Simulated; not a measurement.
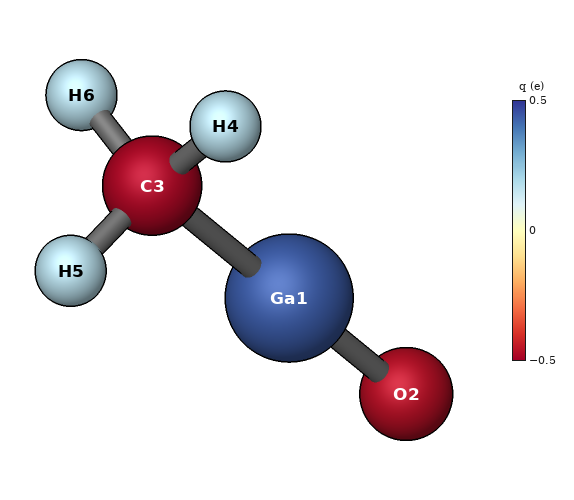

Atoms are coloured by their Mulliken charges. The geometry was computed by an optimisation with PBE0-D4/def2-TZVP. Properties computed with RKS PBE0-D4/def2-TZVP.

**Which atom carries the highest charge (most positive or least negative)?**

Ga1 (0.44 e).

**And the lowest?**

C3 (−0.48 e).

List the Mulliken charges.

| atom | value (e) |
| --- | --- |
| Ga1 | 0.44 |
| O2 | −0.46 |
| C3 | −0.48 |
| H4 | 0.17 |
| H5 | 0.17 |
| H6 | 0.17 |

Mulliken values depend strongly on the basis set and can even reverse the polarity of a bond.

Run time: a run of the PBE0-D4/def2-TZVP vibrational analysis behind this (6 atoms in its input) took 33 s of wall time on 4 threads of Arm Neoverse V1. The host was shared, and the program was a development build.
